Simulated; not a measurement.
# Run report: SnH2Cl2O, molecular dynamics (part 1 of 2)

- system: SnH2Cl2O
- method: RKS CAM-B3LYP-D4/def2-SVP

It belongs to a series of runs on one base structure; here: dynamics from the highest image of the converged band. Figures and captions count atoms from 1; the log counts them from 0 in places.

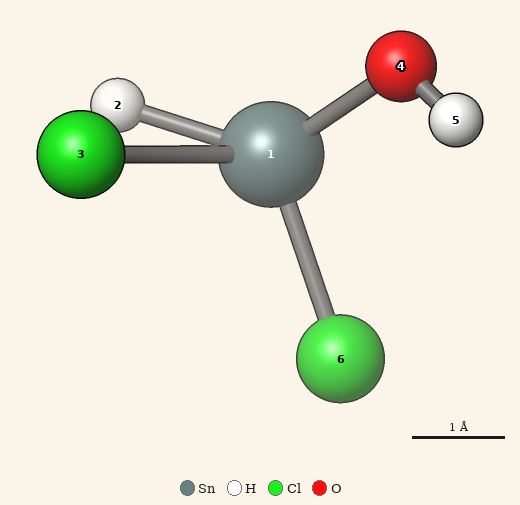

Fig. 1: The structure as given in the input (ball-and-stick view, seen at a tilt; atoms are numbered from 1 in the order of the input). Sticks mark near contacts. Bond lengths as drawn: Cl–Sn 2.35 to 2.59 Å, H–O 0.97 Å, H–Sn 1.76 Å and O–Sn 1.96 Å.

Input file
```yaml
crystal:
  periodic: [false, false, false]
  atoms:
    - { symbol: Sn, position_ang: [-0.344444, -0.061059, 0.551554] }
    - { symbol: H, position_ang: [0.986607, -0.0188, 1.703591] }
    - { symbol: Cl, position_ang: [2.231537, 0.149262, 0.340388] }
    - { symbol: O, position_ang: [-1.103592, 1.491221, -0.374707] }
    - { symbol: H, position_ang: [-1.347064, 1.310939, -1.294272] }
    - { symbol: Cl, position_ang: [-0.930845, -1.870165, -0.829655] }
basis:
  gaussian: { orbitals: def2-SVP }
hamiltonian:
  xc: cam_b3lyp
  dispersion: d4
md:
  timestep: 0.5
  n_steps: 126
  ensemble: nve
  temperature: 300.0
  initial_velocities: maxwell_boltzmann
  seed: 7459
```

Run on 2 threads of Intel Xeon @ 2.50GHz (Skylake/Cascade Lake), 12 GiB of memory available, shared host.

Launched with:
```bash
dft run input.yaml --threads 2 --pin off --max-ram 3072MiB --backend cpu --events-out ev --progress --plain --runs-dir out
```

What the program printed
```
Engine: dft, x86_64-unknown-linux-gnu
Functional definition: CAM-B3LYP
  parameter alpha = 0.19
  parameter beta = 0.46
  parameter omega = 0.33/bohr
  parameter ac = 0.81
  exchange = (1 - alpha - beta)*b88_x + beta*b88_x_sr(omega) + alpha*exact_x + beta*exact_x_lr(omega)
  correlation = (1 - ac)*vwn5_c + ac*lyp_c
962 factors; integrals over basis functions are off by at most 3.5e-4 eV
274 factors; integrals over basis functions are off by at most 1.1e-6 eV
mean field evaluation 1: about -32941.3612 eV, gradient 5.2e1 eV
mean field evaluation 2: about -32929.0259 eV, gradient 9.5e1 eV
mean field evaluation 4: about -32946.7835 eV, gradient 4.7e0 eV
mean field evaluation 8: about -32946.8422 eV, gradient 8.2e-2 eV
mean field evaluation 16: about -32946.8422 eV, gradient 3.8e-5 eV
mean field -32946.84223600 eV, -1210.7741200012 hartree, gradient 3.8e-5 eV, S^2 0.000000; 0 other end points of the search recorded, 0 dependent functions left out
the calculation of the forces begins
reference -32946.84235117 eV, -1210.7741242338 hartree; 33, 33 occupied and 53, 53 virtual orbitals, 962 factors
md step     0: t =     0.00 fs  T =   300.0 K  F+E_penalty+E_count = -32946.98953043 eV  E_kin = 0.155112 eV  conserved = -32946.83441843 eV  (27 SCF iters)
these checks for a lower state are left out or cut short: starts, cluster_reference, orbital_swaps, neighbouring_geometries, increment
962 factors; integrals over basis functions are off by at most 3.5e-4 eV
274 factors; integrals over basis functions are off by at most 1.1e-6 eV
mean field -32946.84071468 eV, -1210.7740640939 hartree, gradient 1.2e-5 eV, S^2 0.000000; 0 other end points of the search recorded, 0 dependent functions left out
the calculation of the forces begins
reference -32946.84082991 eV, -1210.7740683283 hartree; 33, 33 occupied and 53, 53 virtual orbitals, 962 factors
md step     1: t =     0.50 fs  T =   297.1 K  F+E_penalty+E_count = -32946.98802562 eV  E_kin = 0.153635 eV  conserved = -32946.83439086 eV  (36 SCF iters)
[... from here on the SCF iterations and repeated set-up lines of each step are left out, up to the last step ...]
md step     2: t =     1.00 fs  T =   289.5 K  F+E_penalty+E_count = -32946.98397001 eV  E_kin = 0.149671 eV  conserved = -32946.83429899 eV  (35 SCF iters)
md step     3: t =     1.50 fs  T =   279.8 K  F+E_penalty+E_count = -32946.97883964 eV  E_kin = 0.144650 eV  conserved = -32946.83418952 eV  (36 SCF iters)
md step     4: t =     2.00 fs  T =   271.3 K  F+E_penalty+E_count = -32946.97438805 eV  E_kin = 0.140279 eV  conserved = -32946.83410861 eV  (36 SCF iters)
md step     5: t =     2.50 fs  T =   266.6 K  F+E_penalty+E_count = -32946.97191374 eV  E_kin = 0.137827 eV  conserved = -32946.83408628 eV  (36 SCF iters)
md step     6: t =     3.00 fs  T =   266.2 K  F+E_penalty+E_count = -32946.97177709 eV  E_kin = 0.137648 eV  conserved = -32946.83412930 eV  (36 SCF iters)
md step     7: t =     3.50 fs  T =   269.0 K  F+E_penalty+E_count = -32946.97328846 eV  E_kin = 0.139068 eV  conserved = -32946.83422050 eV  (36 SCF iters)
md step     8: t =     4.00 fs  T =   272.1 K  F+E_penalty+E_count = -32946.97498714 eV  E_kin = 0.140665 eV  conserved = -32946.83432219 eV  (36 SCF iters)
md step     9: t =     4.50 fs  T =   272.4 K  F+E_penalty+E_count = -32946.97524824 eV  E_kin = 0.140862 eV  conserved = -32946.83438620 eV  (35 SCF iters)
md step    10: t =     5.00 fs  T =   268.2 K  F+E_penalty+E_count = -32946.97303976 eV  E_kin = 0.138666 eV  conserved = -32946.83437405 eV  (35 SCF iters)
md step    11: t =     5.50 fs  T =   259.6 K  F+E_penalty+E_count = -32946.96851096 eV  E_kin = 0.134229 eV  conserved = -32946.83428157 eV  (36 SCF iters)
md step    12: t =     6.00 fs  T =   249.3 K  F+E_penalty+E_count = -32946.96303962 eV  E_kin = 0.128887 eV  conserved = -32946.83415247 eV  (31 SCF iters)
md step    13: t =     6.50 fs  T =   240.8 K  F+E_penalty+E_count = -32946.95855788 eV  E_kin = 0.124497 eV  conserved = -32946.83406044 eV  (31 SCF iters)
md step    14: t =     7.00 fs  T =   236.7 K  F+E_penalty+E_count = -32946.95644183 eV  E_kin = 0.122379 eV  conserved = -32946.83406236 eV  (31 SCF iters)
md step    15: t =     7.50 fs  T =   236.9 K  F+E_penalty+E_count = -32946.95666404 eV  E_kin = 0.122508 eV  conserved = -32946.83415622 eV  (30 SCF iters)
md step    16: t =     8.00 fs  T =   238.9 K  F+E_penalty+E_count = -32946.95782042 eV  E_kin = 0.123538 eV  conserved = -32946.83428279 eV  (35 SCF iters)
md step    17: t =     8.50 fs  T =   239.1 K  F+E_penalty+E_count = -32946.95801103 eV  E_kin = 0.123642 eV  conserved = -32946.83436869 eV  (35 SCF iters)
md step    18: t =     9.00 fs  T =   235.1 K  F+E_penalty+E_count = -32946.95594526 eV  E_kin = 0.121573 eV  conserved = -32946.83437246 eV  (35 SCF iters)
md step    19: t =     9.50 fs  T =   226.8 K  F+E_penalty+E_count = -32946.95158615 eV  E_kin = 0.117286 eV  conserved = -32946.83430011 eV  (35 SCF iters)
md step    20: t =    10.00 fs  T =   216.4 K  F+E_penalty+E_count = -32946.94607835 eV  E_kin = 0.111888 eV  conserved = -32946.83419022 eV  (36 SCF iters)
md step    21: t =    10.50 fs  T =   207.1 K  F+E_penalty+E_count = -32946.94115725 eV  E_kin = 0.107067 eV  conserved = -32946.83409044 eV  (35 SCF iters)
md step    22: t =    11.00 fs  T =   201.9 K  F+E_penalty+E_count = -32946.93840635 eV  E_kin = 0.104369 eV  conserved = -32946.83403706 eV  (28 SCF iters)
md step    23: t =    11.50 fs  T =   202.4 K  F+E_penalty+E_count = -32946.93867458 eV  E_kin = 0.104628 eV  conserved = -32946.83404613 eV  (29 SCF iters)
md step    24: t =    12.00 fs  T =   208.3 K  F+E_penalty+E_count = -32946.94181907 eV  E_kin = 0.107709 eV  conserved = -32946.83410985 eV  (28 SCF iters)
md step    25: t =    12.50 fs  T =   217.8 K  F+E_penalty+E_count = -32946.94683268 eV  E_kin = 0.112635 eV  conserved = -32946.83419812 eV  (36 SCF iters)
md step    26: t =    13.00 fs  T =   228.3 K  F+E_penalty+E_count = -32946.95233029 eV  E_kin = 0.118065 eV  conserved = -32946.83426541 eV  (36 SCF iters)
md step    27: t =    13.50 fs  T =   237.9 K  F+E_penalty+E_count = -32946.95727072 eV  E_kin = 0.123004 eV  conserved = -32946.83426652 eV  (34 SCF iters)
md step    28: t =    14.00 fs  T =   246.5 K  F+E_penalty+E_count = -32946.96165447 eV  E_kin = 0.127474 eV  conserved = -32946.83418058 eV  (35 SCF iters)
md step    29: t =    14.50 fs  T =   256.8 K  F+E_penalty+E_count = -32946.96682692 eV  E_kin = 0.132795 eV  conserved = -32946.83403171 eV  (35 SCF iters)
md step    30: t =    15.00 fs  T =   273.1 K  F+E_penalty+E_count = -32946.97508918 eV  E_kin = 0.141203 eV  conserved = -32946.83388615 eV  (35 SCF iters)
md step    31: t =    15.50 fs  T =   299.5 K  F+E_penalty+E_count = -32946.98868758 eV  E_kin = 0.154873 eV  conserved = -32946.83381494 eV  (35 SCF iters)
md step    32: t =    16.00 fs  T =   338.3 K  F+E_penalty+E_count = -32947.00874897 eV  E_kin = 0.174905 eV  conserved = -32946.83384421 eV  (35 SCF iters)
md step    33: t =    16.50 fs  T =   388.7 K  F+E_penalty+E_count = -32947.03489306 eV  E_kin = 0.200957 eV  conserved = -32946.83393559 eV  (31 SCF iters)
md step    34: t =    17.00 fs  T =   448.3 K  F+E_penalty+E_count = -32947.06580501 eV  E_kin = 0.231789 eV  conserved = -32946.83401578 eV  (35 SCF iters, 3 dispersion substeps)
md step    35: t =    17.50 fs  T =   515.1 K  F+E_penalty+E_count = -32947.10033983 eV  E_kin = 0.266313 eV  conserved = -32946.83402728 eV  (35 SCF iters, 3 dispersion substeps)
md step    36: t =    18.00 fs  T =   588.8 K  F+E_penalty+E_count = -32947.13840987 eV  E_kin = 0.304451 eV  conserved = -32946.83395875 eV  (34 SCF iters, 3 dispersion substeps)
md step    37: t =    18.50 fs  T =   671.8 K  F+E_penalty+E_count = -32947.18118386 eV  E_kin = 0.347343 eV  conserved = -32946.83384119 eV  (35 SCF iters, 3 dispersion substeps)
md step    38: t =    19.00 fs  T =   767.6 K  F+E_penalty+E_count = -32947.23062825 eV  E_kin = 0.396903 eV  conserved = -32946.83372491 eV  (34 SCF iters, 3 dispersion substeps)
md step    39: t =    19.50 fs  T =   880.1 K  F+E_penalty+E_count = -32947.28872874 eV  E_kin = 0.455072 eV  conserved = -32946.83365674 eV  (34 SCF iters, 3 dispersion substeps)
md step    40: t =    20.00 fs  T =  1011.7 K  F+E_penalty+E_count = -32947.35674950 eV  E_kin = 0.523084 eV  conserved = -32946.83366592 eV  (34 SCF iters, 3 dispersion substeps)
md step    41: t =    20.50 fs  T =  1162.4 K  F+E_penalty+E_count = -32947.43476215 eV  E_kin = 0.601003 eV  conserved = -32946.83375909 eV  (35 SCF iters, 3 dispersion substeps)
md step    42: t =    21.00 fs  T =  1329.9 K  F+E_penalty+E_count = -32947.52154374 eV  E_kin = 0.687624 eV  conserved = -32946.83391949 eV  (34 SCF iters, 3 dispersion substeps)
md step    43: t =    21.50 fs  T =  1510.0 K  F+E_penalty+E_count = -32947.61485493 eV  E_kin = 0.780744 eV  conserved = -32946.83411094 eV  (34 SCF iters, 3 dispersion substeps)
md step    44: t =    22.00 fs  T =  1697.6 K  F+E_penalty+E_count = -32947.71202700 eV  E_kin = 0.877739 eV  conserved = -32946.83428842 eV  (34 SCF iters, 3 dispersion substeps)
md step    45: t =    22.50 fs  T =  1888.2 K  F+E_penalty+E_count = -32947.81067382 eV  E_kin = 0.976256 eV  conserved = -32946.83441737 eV  (34 SCF iters, 3 dispersion substeps)
md step    46: t =    23.00 fs  T =  2078.6 K  F+E_penalty+E_count = -32947.90921233 eV  E_kin = 1.074714 eV  conserved = -32946.83449842 eV  (33 SCF iters, 3 dispersion substeps)
md step    47: t =    23.50 fs  T =  2267.2 K  F+E_penalty+E_count = -32948.00682953 eV  E_kin = 1.172252 eV  conserved = -32946.83457742 eV  (33 SCF iters, 3 dispersion substeps)
md step    48: t =    24.00 fs  T =  2452.5 K  F+E_penalty+E_count = -32948.10277799 eV  E_kin = 1.268059 eV  conserved = -32946.83471919 eV  (33 SCF iters, 3 dispersion substeps)
md step    49: t =    24.50 fs  T =  2631.2 K  F+E_penalty+E_count = -32948.19540708 eV  E_kin = 1.360453 eV  conserved = -32946.83495395 eV  (32 SCF iters, 3 dispersion substeps)
md step    50: t =    25.00 fs  T =  2797.5 K  F+E_penalty+E_count = -32948.28169299 eV  E_kin = 1.446445 eV  conserved = -32946.83524826 eV  (33 SCF iters, 3 dispersion substeps)
md step    51: t =    25.50 fs  T =  2944.1 K  F+E_penalty+E_count = -32948.35772116 eV  E_kin = 1.522199 eV  conserved = -32946.83552172 eV  (33 SCF iters, 3 dispersion substeps)
md step    52: t =    26.00 fs  T =  3064.0 K  F+E_penalty+E_count = -32948.41988817 eV  E_kin = 1.584195 eV  conserved = -32946.83569319 eV  (29 SCF iters, 3 dispersion substeps)
md step    53: t =    26.50 fs  T =  3153.3 K  F+E_penalty+E_count = -32948.46611333 eV  E_kin = 1.630387 eV  conserved = -32946.83572650 eV  (33 SCF iters, 3 dispersion substeps)
md step    54: t =    27.00 fs  T =  3212.0 K  F+E_penalty+E_count = -32948.49638611 eV  E_kin = 1.660744 eV  conserved = -32946.83564194 eV  (32 SCF iters, 3 dispersion substeps)
md step    55: t =    27.50 fs  T =  3243.4 K  F+E_penalty+E_count = -32948.51247636 eV  E_kin = 1.676985 eV  conserved = -32946.83549136 eV  (33 SCF iters, 3 dispersion substeps)
md step    56: t =    28.00 fs  T =  3252.7 K  F+E_penalty+E_count = -32948.51712859 eV  E_kin = 1.681796 eV  conserved = -32946.83533220 eV  (33 SCF iters, 3 dispersion substeps)
md step    57: t =    28.50 fs  T =  3245.3 K  F+E_penalty+E_count = -32948.51315447 eV  E_kin = 1.677945 eV  conserved = -32946.83520903 eV  (32 SCF iters, 3 dispersion substeps)
md step    58: t =    29.00 fs  T =  3225.3 K  F+E_penalty+E_count = -32948.50273288 eV  E_kin = 1.667592 eV  conserved = -32946.83514107 eV  (32 SCF iters, 3 dispersion substeps)
md step    59: t =    29.50 fs  T =  3195.1 K  F+E_penalty+E_count = -32948.48710013 eV  E_kin = 1.651977 eV  conserved = -32946.83512347 eV  (31 SCF iters, 3 dispersion substeps)
md step    60: t =    30.00 fs  T =  3155.5 K  F+E_penalty+E_count = -32948.46666401 eV  E_kin = 1.631539 eV  conserved = -32946.83512549 eV  (26 SCF iters, 3 dispersion substeps)
md step    61: t =    30.50 fs  T =  3106.9 K  F+E_penalty+E_count = -32948.44150247 eV  E_kin = 1.606399 eV  conserved = -32946.83510303 eV  (27 SCF iters, 3 dispersion substeps)
md step    62: t =    31.00 fs  T =  3050.1 K  F+E_penalty+E_count = -32948.41206539 eV  E_kin = 1.577048 eV  conserved = -32946.83501729 eV  (27 SCF iters, 3 dispersion substeps)
md step    63: t =    31.50 fs  T =  2988.0 K  F+E_penalty+E_count = -32948.37977029 eV  E_kin = 1.544910 eV  conserved = -32946.83486031 eV  (27 SCF iters, 3 dispersion substeps)
md step    64: t =    32.00 fs  T =  2925.2 K  F+E_penalty+E_count = -32948.34709469 eV  E_kin = 1.512421 eV  conserved = -32946.83467341 eV  (26 SCF iters, 3 dispersion substeps)
md step    65: t =    32.50 fs  T =  2867.1 K  F+E_penalty+E_count = -32948.31693203 eV  E_kin = 1.482402 eV  conserved = -32946.83453006 eV  (27 SCF iters, 3 dispersion substeps)
md step    66: t =    33.00 fs  T =  2817.9 K  F+E_penalty+E_count = -32948.29146294 eV  E_kin = 1.456969 eV  conserved = -32946.83449365 eV  (27 SCF iters, 3 dispersion substeps)
md step    67: t =    33.50 fs  T =  2778.6 K  F+E_penalty+E_count = -32948.27121098 eV  E_kin = 1.436641 eV  conserved = -32946.83456988 eV  (26 SCF iters, 3 dispersion substeps)
md step    68: t =    34.00 fs  T =  2746.9 K  F+E_penalty+E_count = -32948.25496397 eV  E_kin = 1.420263 eV  conserved = -32946.83470130 eV  (27 SCF iters, 3 dispersion substeps)
md step    69: t =    34.50 fs  T =  2719.0 K  F+E_penalty+E_count = -32948.24062771 eV  E_kin = 1.405815 eV  conserved = -32946.83481251 eV  (27 SCF iters, 3 dispersion substeps)
md step    70: t =    35.00 fs  T =  2691.3 K  F+E_penalty+E_count = -32948.22637575 eV  E_kin = 1.391519 eV  conserved = -32946.83485718 eV  (27 SCF iters, 3 dispersion substeps)
md step    71: t =    35.50 fs  T =  2662.3 K  F+E_penalty+E_count = -32948.21137593 eV  E_kin = 1.376539 eV  conserved = -32946.83483705 eV  (27 SCF iters, 3 dispersion substeps)
md step    72: t =    36.00 fs  T =  2632.3 K  F+E_penalty+E_count = -32948.19578207 eV  E_kin = 1.360990 eV  conserved = -32946.83479252 eV  (27 SCF iters, 3 dispersion substeps)
md step    73: t =    36.50 fs  T =  2602.1 K  F+E_penalty+E_count = -32948.18014212 eV  E_kin = 1.345371 eV  conserved = -32946.83477159 eV  (30 SCF iters, 3 dispersion substeps)
md step    74: t =    37.00 fs  T =  2572.0 K  F+E_penalty+E_count = -32948.16464512 eV  E_kin = 1.329834 eV  conserved = -32946.83481092 eV  (27 SCF iters, 3 dispersion substeps)
md step    75: t =    37.50 fs  T =  2540.6 K  F+E_penalty+E_count = -32948.14852888 eV  E_kin = 1.313601 eV  conserved = -32946.83492743 eV  (27 SCF iters, 3 dispersion substeps)
md step    76: t =    38.00 fs  T =  2504.1 K  F+E_penalty+E_count = -32948.12981708 eV  E_kin = 1.294708 eV  conserved = -32946.83510896 eV  (33 SCF iters, 3 dispersion substeps)
md step    77: t =    38.50 fs  T =  2456.6 K  F+E_penalty+E_count = -32948.10549706 eV  E_kin = 1.270180 eV  conserved = -32946.83531740 eV  (33 SCF iters, 3 dispersion substeps)
md step    78: t =    39.00 fs  T =  2391.7 K  F+E_penalty+E_count = -32948.07212166 eV  E_kin = 1.236626 eV  conserved = -32946.83549521 eV  (33 SCF iters, 3 dispersion substeps)
md step    79: t =    39.50 fs  T =  2303.8 K  F+E_penalty+E_count = -32948.02671485 eV  E_kin = 1.191134 eV  conserved = -32946.83558055 eV  (33 SCF iters, 3 dispersion substeps)
md step    80: t =    40.00 fs  T =  2189.7 K  F+E_penalty+E_count = -32947.96772089 eV  E_kin = 1.132185 eV  conserved = -32946.83553606 eV  (33 SCF iters, 3 dispersion substeps)
md step    81: t =    40.50 fs  T =  2050.5 K  F+E_penalty+E_count = -32947.89557902 eV  E_kin = 1.060210 eV  conserved = -32946.83536916 eV  (33 SCF iters, 3 dispersion substeps)
md step    82: t =    41.00 fs  T =  1890.5 K  F+E_penalty+E_count = -32947.81258518 eV  E_kin = 0.977450 eV  conserved = -32946.83513551 eV  (33 SCF iters, 3 dispersion substeps)
md step    83: t =    41.50 fs  T =  1715.8 K  F+E_penalty+E_count = -32947.72204982 eV  E_kin = 0.887147 eV  conserved = -32946.83490308 eV  (33 SCF iters, 3 dispersion substeps)
md step    84: t =    42.00 fs  T =  1532.9 K  F+E_penalty+E_count = -32947.62729172 eV  E_kin = 0.792588 eV  conserved = -32946.83470350 eV  (33 SCF iters, 3 dispersion substeps)
md step    85: t =    42.50 fs  T =  1347.4 K  F+E_penalty+E_count = -32947.53116563 eV  E_kin = 0.696647 eV  conserved = -32946.83451862 eV  (33 SCF iters, 3 dispersion substeps)
md step    86: t =    43.00 fs  T =  1164.4 K  F+E_penalty+E_count = -32947.43633702 eV  E_kin = 0.602027 eV  conserved = -32946.83431040 eV  (27 SCF iters, 3 dispersion substeps)
md step    87: t =    43.50 fs  T =   989.9 K  F+E_penalty+E_count = -32947.34586179 eV  E_kin = 0.511796 eV  conserved = -32946.83406567 eV  (27 SCF iters, 3 dispersion substeps)
md step    88: t =    44.00 fs  T =   830.9 K  F+E_penalty+E_count = -32947.26340087 eV  E_kin = 0.429586 eV  conserved = -32946.83381480 eV  (27 SCF iters, 3 dispersion substeps)
md step    89: t =    44.50 fs  T =   694.6 K  F+E_penalty+E_count = -32947.19277008 eV  E_kin = 0.359155 eV  conserved = -32946.83361547 eV  (27 SCF iters, 3 dispersion substeps)
md step    90: t =    45.00 fs  T =   587.1 K  F+E_penalty+E_count = -32947.13705969 eV  E_kin = 0.303541 eV  conserved = -32946.83351897 eV  (27 SCF iters, 3 dispersion substeps)
md step    91: t =    45.50 fs  T =   511.1 K  F+E_penalty+E_count = -32947.09780843 eV  E_kin = 0.264260 eV  conserved = -32946.83354850 eV  (27 SCF iters, 3 dispersion substeps)
md step    92: t =    46.00 fs  T =   465.9 K  F+E_penalty+E_count = -32947.07458996 eV  E_kin = 0.240896 eV  conserved = -32946.83369363 eV  (27 SCF iters, 3 dispersion substeps)
md step    93: t =    46.50 fs  T =   447.2 K  F+E_penalty+E_count = -32947.06512381 eV  E_kin = 0.231206 eV  conserved = -32946.83391803 eV  (30 SCF iters, 3 dispersion substeps)
md step    94: t =    47.00 fs  T =   448.1 K  F+E_penalty+E_count = -32947.06583010 eV  E_kin = 0.231663 eV  conserved = -32946.83416734 eV  (33 SCF iters, 3 dispersion substeps)
md step    95: t =    47.50 fs  T =   460.9 K  F+E_penalty+E_count = -32947.07268708 eV  E_kin = 0.238307 eV  conserved = -32946.83438010 eV  (33 SCF iters, 3 dispersion substeps)
md step    96: t =    48.00 fs  T =   479.1 K  F+E_penalty+E_count = -32947.08221770 eV  E_kin = 0.247717 eV  conserved = -32946.83450085 eV  (33 SCF iters, 3 dispersion substeps)
md step    97: t =    48.50 fs  T =   498.8 K  F+E_penalty+E_count = -32947.09238022 eV  E_kin = 0.257882 eV  conserved = -32946.83449870 eV  (33 SCF iters, 3 dispersion substeps)
```
